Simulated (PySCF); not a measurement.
# CH7O2PSi2: the cost of one run

The runs use PySCF 2.14.0, with density-fitted response routines of our own; the level of theory stands in each step. All values are computed, except where a source is named. Atoms are numbered from 0 throughout.

## 1. The starting structure

13 atoms, charge 0, multiplicity 1; geometry from: GFN2-xTB. The atoms were then displaced at random by about 0.01 Å, so the start is not that level's minimum.

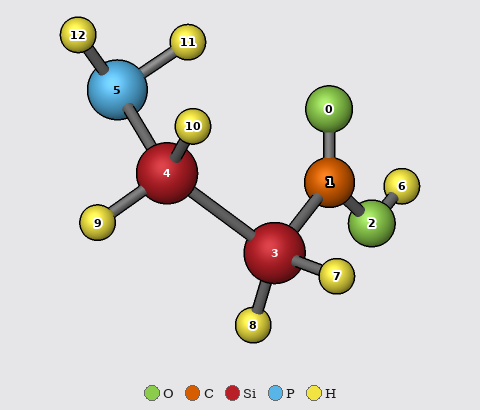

The starting geometry (oxygen green, carbon orange, silicon red, phosphorus blue, hydrogen yellow), atoms numbered.

## 2. Relaxing the molecule at PBE0-D3(BJ)/def2-SVP

The job: settings as JSON, then the geometry in Å.

```
{"job": {"xc": "PBE0", "basis": "def2-SVP", "d3": "d3bj", "grid": 1, "shake": 0.01, "kind": "geom"}, "charge": 0, "multiplicity": 1}
O      1.250600     0.918070     1.201110
C      1.654420     0.286320     0.272350
O      2.860480     0.481760    -0.233020
Si     0.717100    -1.104850    -0.610420
Si    -1.557710    -0.680780    -0.172590
P     -1.906490     1.546510    -0.150570
H      3.359520     1.192600     0.249480
H      1.214640    -2.337520    -0.011220
H      1.152020    -1.076240    -1.974350
H     -2.436630    -1.202290    -1.206450
H     -2.017470    -1.323130     1.088680
H     -1.160100     1.783330     0.996720
H     -3.124560     1.499340     0.539950
```

The run is started by

```console
OMP_NUM_THREADS=1 python probes_run.py task.json out
```

The driver reads the jobs from task.json and runs them one after another.

**Question.** How long does this first job take on 1 thread of Arm Neoverse V2, shared host, and how much memory does it need?

About 2 min, with a peak of 0.55 GiB.
